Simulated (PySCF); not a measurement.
**SnH2O2: excited-state calculation**

The run: excited-state calculation of SnH2O2. Method and program: EOM-CCSD/ANO-R1, RHF (PySCF 2.14.0).

The geometry comes from this level: PBE0-D4/def2-TZVP.

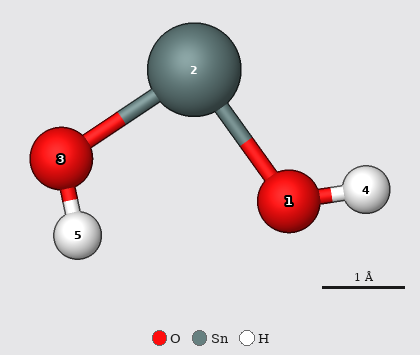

The input geometry (ball-and-stick view, seen on its broad side; atoms are numbered from 1 in the order of the input). Sticks mark near contacts.

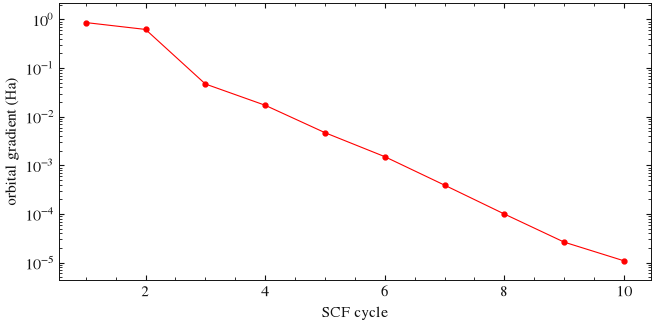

Convergence of the self-consistent field: orbital gradient against the SCF cycle. The residual falls at every step.

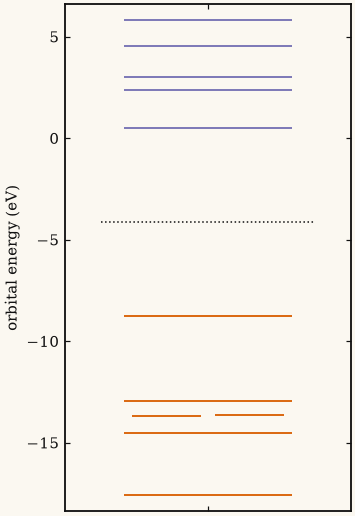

Orbital energies near the frontier (SCF reference); the dotted line parts filled from empty levels, and levels within 0.02 eV of each other stand side by side. Highest filled −8.78 eV, lowest empty 0.48 eV, 9.26 eV apart.

These pictures come from the run below.

Input (input.py):
```python
# [OH][Sn][OH]
import numpy
from pyscf import gto, cc

system = gto.M(
    atom='''
O     -0.984300     0.177800    -0.613800
Sn    -0.153700    -0.943900     0.800900
O      1.561800     0.002900     0.636100
H     -1.901200    -0.005600    -0.831400
H      1.527200     0.695100    -0.033300
''',
    basis='ano-r1',
    symmetry=True,
    verbose=4,
    spin=0,
    max_memory=1860,
)

calc0 = system.RHF()
calc0.kernel()

mycc = cc.CCSD(calc0, frozen=20)
mycc.kernel()
e_tot = mycc.e_tot
print(f'total energy: {e_tot:.8f} hartree')

e, vec = mycc.eomee_ccsd_singlet(nroots=8)
roots = numpy.atleast_1d(e) * 27.211386
print('EOM-EE-CCSD roots (eV)')
for i, w in enumerate(roots, 1):
    print('%3d %10.4f' % (i, w))
```

Launch command:
```bash
OMP_NUM_THREADS=1 python input.py
```

The program's output:
```
PySCF version 2.14.0

[INPUT] num. atoms = 5
[INPUT] num. electrons = 68
[INPUT] charge = 0
[INPUT] spin (= nelec alpha-beta = 2S) = 0
[INPUT] symmetry True subgroup None
[INPUT] Mole.unit = angstrom
[INPUT] Symbol           X                Y                Z      unit          X                Y                Z       unit  Magmom
[INPUT]  1 O     -0.984300000000   0.177800000000  -0.613800000000 AA   -1.860057424409   0.335993304948  -1.159913895258 Bohr   0.0
[INPUT]  2 Sn    -0.153700000000  -0.943900000000   0.800900000000 AA   -0.290450905346  -1.783712488977   1.513481653164 Bohr   0.0
[INPUT]  3 O      1.561800000000   0.002900000000   0.636100000000 AA    2.951374261346   0.005480205761   1.202054787836 Bohr   0.0
[INPUT]  4 H     -1.901200000000  -0.005600000000  -0.831400000000 AA   -3.592747308023  -0.010582466298  -1.571118299963 Bohr   0.0
[INPUT]  5 H      1.527200000000   0.695100000000  -0.033300000000 AA    2.885989737436   1.313548629185  -0.062927879948 Bohr   0.0

nuclear repulsion = 258.680794269866
point group symmetry = C1
symmetry origin: [0. 0. 0.]
symmetry axis x: [1. 0. 0.]
symmetry axis y: [0. 1. 0.]
symmetry axis z: [0. 0. 1.]
num. orbitals of irrep A = 81
number of shells = 14
number of NR pGTOs = 331
number of NR cGTOs = 81
basis = ano-r1
ecp = {}

******** <class 'pyscf.scf.hf.RHF'> ********
method = RHF
initial guess = minao
damping factor = 0
level_shift factor = 0
DIIS = <class 'pyscf.scf.diis.CDIIS'>
diis_start_cycle = 1
diis_space = 8
diis_damp = 0
SCF conv_tol = 1e-09
SCF conv_tol_grad = None
SCF max_cycles = 50
direct_scf = True
direct_scf_tol = 1e-13
Set gradient conv threshold to 3.16228e-05
Initial guess from minao.
init E= -6028.02744335976
  HOMO = -0.235623527028832  LUMO = -0.0265818636537505  gap/eV = 5.68831
cycle= 1 E= -6028.27792110965  delta_E= -0.25  |g|= 0.863  |ddm|= 2.81
  HOMO = -0.321631580595739  LUMO = 0.00980998251516008  gap/eV = 9.01898
cycle= 2 E= -6028.3617112618  delta_E= -0.0838  |g|= 0.623  |ddm|= 1.09
  HOMO = -0.32387039544649  LUMO = 0.0137558909238535  gap/eV = 9.18728
cycle= 3 E= -6028.4336829592  delta_E= -0.072  |g|= 0.0471  |ddm|= 0.448
  HOMO = -0.323541798029085  LUMO = 0.0176262590483596  gap/eV = 9.28366
cycle= 4 E= -6028.43503055892  delta_E= -0.00135  |g|= 0.0172  |ddm|= 0.11
  HOMO = -0.323241067560613  LUMO = 0.0175286545037068  gap/eV = 9.27282
cycle= 5 E= -6028.43518606975  delta_E= -0.000156  |g|= 0.0047  |ddm|= 0.0365
  HOMO = -0.322759026612077  LUMO = 0.0177790007926575  gap/eV = 9.26651
cycle= 6 E= -6028.43520246087  delta_E= -1.64e-05  |g|= 0.00151  |ddm|= 0.0134
  HOMO = -0.322643687602954  LUMO = 0.017778774347935  gap/eV = 9.26337
cycle= 7 E= -6028.43520443581  delta_E= -1.97e-06  |g|= 0.000392  |ddm|= 0.00492
  HOMO = -0.322603446788226  LUMO = 0.0178046633583091  gap/eV = 9.26298
cycle= 8 E= -6028.43520460168  delta_E= -1.66e-07  |g|= 9.99e-05  |ddm|= 0.00132
  HOMO = -0.322596693875483  LUMO = 0.0177967667962164  gap/eV = 9.26258
cycle= 9 E= -6028.43520460992  delta_E= -8.24e-09  |g|= 2.64e-05  |ddm|= 0.000298
  HOMO = -0.322595951959116  LUMO = 0.0177964763228271  gap/eV = 9.26255
cycle= 10 E= -6028.43520461012  delta_E= -1.92e-10  |g|= 1.09e-05  |ddm|= 4.22e-05
  HOMO = -0.322596576248636  LUMO = 0.0177957755523317  gap/eV = 9.26255
Extra cycle  E= -6028.43520461023  delta_E= -1.16e-10  |g|= 6.51e-06  |ddm|= 1.6e-05
converged SCF energy = -6028.43520461023

******** <class 'pyscf.cc.ccsd.CCSD'> ********
CC2 = 0
CCSD nocc = 14, nmo = 61
frozen orbitals 20
max_cycle = 50
direct = 0
conv_tol = 1e-07
conv_tol_normt = 1e-05
diis_space = 6
diis_start_cycle = 0
diis_start_energy_diff = 1e+09
Init t2, MP2 energy = -6029.2224867904  E_corr(MP2) -0.787282180173096
Init E_corr(CCSD) = -0.787282180185283
cycle = 1  E_corr(CCSD) = -0.750190760603478  dE = 0.0370914196  norm(t1,t2) = 0.0849625
cycle = 2  E_corr(CCSD) = -0.769787175356008  dE = -0.0195964148  norm(t1,t2) = 0.0316123
cycle = 3  E_corr(CCSD) = -0.768835650013748  dE = 0.000951525342  norm(t1,t2) = 0.0226464
cycle = 4  E_corr(CCSD) = -0.771140460896924  dE = -0.00230481088  norm(t1,t2) = 0.00865983
cycle = 5  E_corr(CCSD) = -0.771491753407557  dE = -0.000351292511  norm(t1,t2) = 0.00229866
cycle = 6  E_corr(CCSD) = -0.771313048193044  dE = 0.000178705215  norm(t1,t2) = 0.00121152
cycle = 7  E_corr(CCSD) = -0.771266938427142  dE = 4.61097659e-05  norm(t1,t2) = 0.000287806
cycle = 8  E_corr(CCSD) = -0.771291905547285  dE = -2.49671201e-05  norm(t1,t2) = 0.000111472
cycle = 9  E_corr(CCSD) = -0.771296373658877  dE = -4.46811159e-06  norm(t1,t2) = 4.67365e-05
cycle = 10  E_corr(CCSD) = -0.771294689737898  dE = 1.68392098e-06  norm(t1,t2) = 1.72394e-05
cycle = 11  E_corr(CCSD) = -0.771294975757262  dE = -2.86019364e-07  norm(t1,t2) = 6.48765e-06
cycle = 12  E_corr(CCSD) = -0.771294655968888  dE = 3.19788374e-07  norm(t1,t2) = 3.09596e-06
cycle = 13  E_corr(CCSD) = -0.771294655581946  dE = 3.86941812e-10  norm(t1,t2) = 1.07996e-06
CCSD converged
E(CCSD) = -6029.206499265813  E_corr = -0.7712946555819458
total energy: -6029.20649927 hartree

******** <class 'pyscf.cc.eom_rccsd.EOMEESinglet'> ********
max_space = 20
max_cycle = 50
conv_tol = 1e-07
partition = None
EOM-CCSD root 0 E = 0.1379541235991171  qpwt = 0.961651  conv = True
EOM-CCSD root 1 E = 0.2094633647154775  qpwt = 0.927197  conv = True
EOM-CCSD root 2 E = 0.2292214402518525  qpwt = 0.931049  conv = True
EOM-CCSD root 3 E = 0.2361283844218839  qpwt = 0.906694  conv = True
EOM-CCSD root 4 E = 0.2513503132890961  qpwt = 0.93488  conv = True
EOM-CCSD root 5 E = 0.2599800769847834  qpwt = 0.92281  conv = True
EOM-CCSD root 6 E = 0.2681413017113115  qpwt = 0.924094  conv = True
EOM-CCSD root 7 E = 0.2782311752869154  qpwt = 0.932146  conv = True
EOM-EE-CCSD roots (eV)
  1     3.7539
  2     5.6998
  3     6.2374
  4     6.4254
  5     6.8396
  6     7.0744
  7     7.2965
  8     7.5711
```

Results in brief:

| quantity | value |
| --- | --- |
| outcome | converged |
| total energy | −6029.206499 hartree |
| SCF energy | −6028.435205 hartree |
| correlation energy | −0.771295 hartree |
| basis functions | 81 |
| T1 diagnostic | 0.019 |
| HOMO of the SCF reference | −8.78 eV |
| LUMO of the SCF reference | 0.48 eV |
| hardware | 1 thread of Arm Neoverse V1, 24 GiB of memory available, shared host |
| wall time | 2 min |
| peak memory | 0.49 GiB |

Also noted for this run: no relativistic term for heavy atoms.
